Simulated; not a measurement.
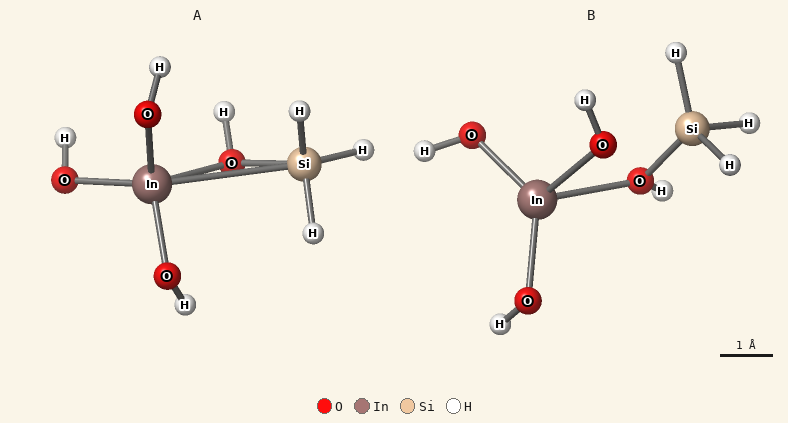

Two geometries of InSiH$_{7}$O$_{4}$ (coarse preliminary run), drawn at one scale. One is the start of a relaxation, the other its converged end. A ball-and-stick model, seen face on.

Level of theory: RKS PBE-D4/def2-SVP. (force threshold 0.03 eV/Å; at most 200 steps)

### Which one is relaxed?

Structure B is the relaxed one. The start comes from a force field. Over 24 accepted moves (25 points after the start) the energy falls by 205.9 kJ/mol. Largest force component: 3.7 eV/Å at the start, 0.027 eV/Å at the end. The line search rejected the trial step at point 22 of the run, counted from 0. An H atom moves most after the best rigid fit: 1.80 Å. Largest moves by element: H 1.80 Å, O 1.36 Å, Si 0.77 Å, In 0.38 Å. Among the contacts that change: O–Si 3.625 → 2.077 Å, In–Si 2.973 → 3.295 Å, In–O 2.031 → 2.217 Å, In–O 1.995 → 2.114 Å. Bond angles that change, for instance: O–In–O 110.5° → 68.4°, In–O–H 102.4° → 135.9°, O–In–O 111.6° → 131.3°. Cost: 58 s on 4 threads of Intel Xeon @ 2.70GHz, with other jobs on the host.
